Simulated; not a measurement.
# Neighbours in LiAlF₄, shell by shell

LiAlF₄, tetragonal, space group P4/mmm (No. 123); a = 3.566 Å and c = 6.060 Å. Cell and atoms were relaxed with PBEsol.

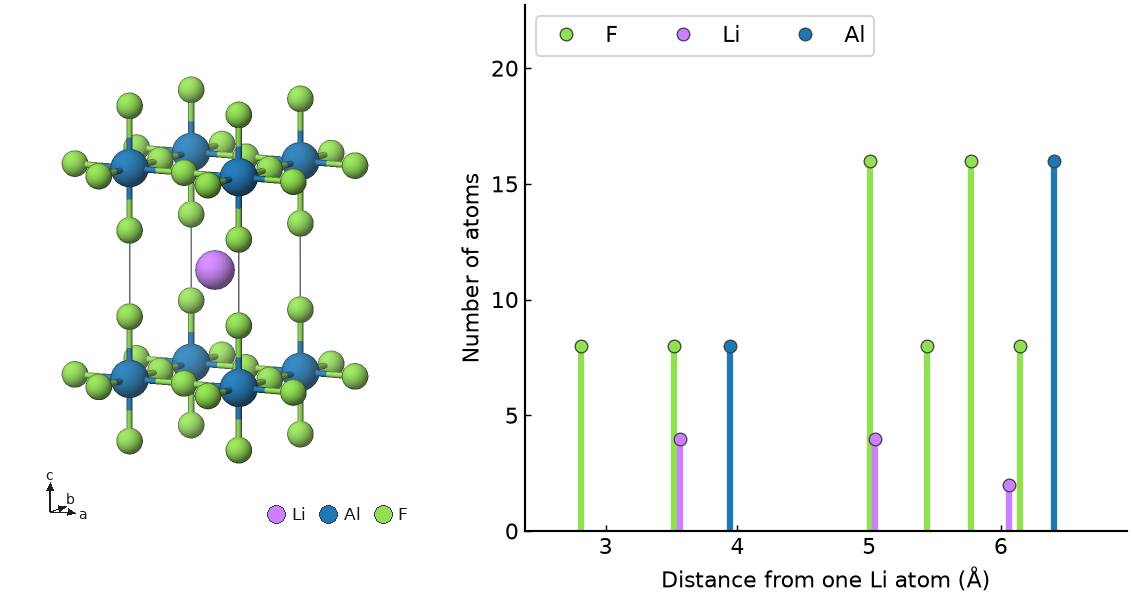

Counting outward from one Li, the atoms come in shells: 8 F at 2.81 Å, 8 F at 3.52 Å, 4 Li at 3.57 Å and 8 Al at 3.94 Å. These are the distances at which a pair distribution function of the crystal peaks. The nearest other Li atoms lie 3.57 Å away, 1.27 times as far as the first shell.

```
distance (Å)  element  atoms
       2.810        F      8
       3.516        F      8
       3.566       Li      4
       3.942       Al      8
       5.008        F     16
       5.044       Li      4
       5.440        F      8
       5.774        F     16
       6.060       Li      2
       6.148        F      8
       6.401       Al     16
```

This arrangement was built for the calculation; it isn't taken from a measured crystal.

Run time: 3.3 s on 8 threads of Arm Neoverse V1, shared host (cell relaxation, PBEsol, LiAlF4, 6 atoms, k-mesh 6×6×4, cutoff 420 eV).
